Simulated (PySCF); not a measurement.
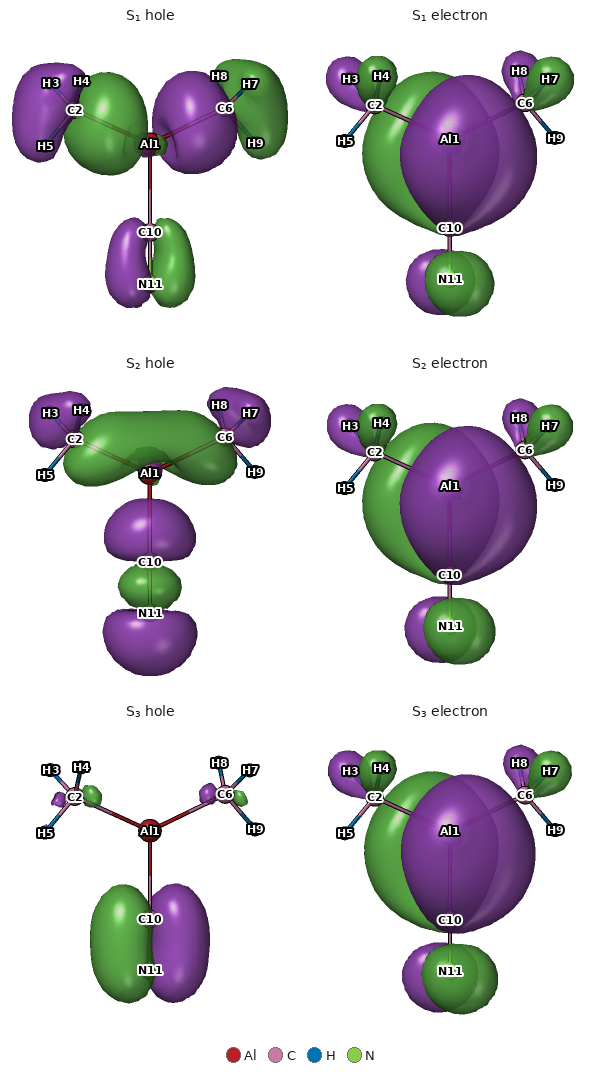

Figure. AlMe2(CN) (C₃H₆AlN). Leading natural transition orbitals (TDA singlet states).

Level of theory: B3LYP/aug-cc-pVDZ (PySCF), at a geometry from GFN2-xTB. No frequency check shows the geometry to be a minimum.

Describe these excited states.

Answer. By state:
- S₁: 5.05 eV (245 nm), f = 0.000 (dark); the leading pair carries 100 %; hole on C2 and C6 (27 % each), Al1 (19 %) and N11 (7 %), electron on Al1 (57 %), C10 (12 %) and N11 (11 %); their centroids lie 0.8 Å apart.
- S₂: 5.92 eV (210 nm), f = 0.011; the leading pair carries 100 %; hole on N11 (34 %), C10 (22 %) and Al1 (15 %), electron on Al1 (55 %), C10 (14 %) and N11 (13 %); their centroids lie 0.6 Å apart; S₃ lies within 0.1 eV of it.
- S₃: 5.97 eV (208 nm), f = 0.000 (dark); the leading pair carries 99 %; hole on N11 (47 %), C10 (39 %) and Al1 (6 %), electron on Al1 (50 %), N11 (17 %) and C10 (17 %); their centroids lie 1.4 Å apart; S₂ lies within 0.1 eV of it.

Cost: the PySCF run behind this (11 atoms in its input) took 5.2 min of wall time on one thread of Intel Xeon at 2.7 GHz. The host was shared, so the time is rough.
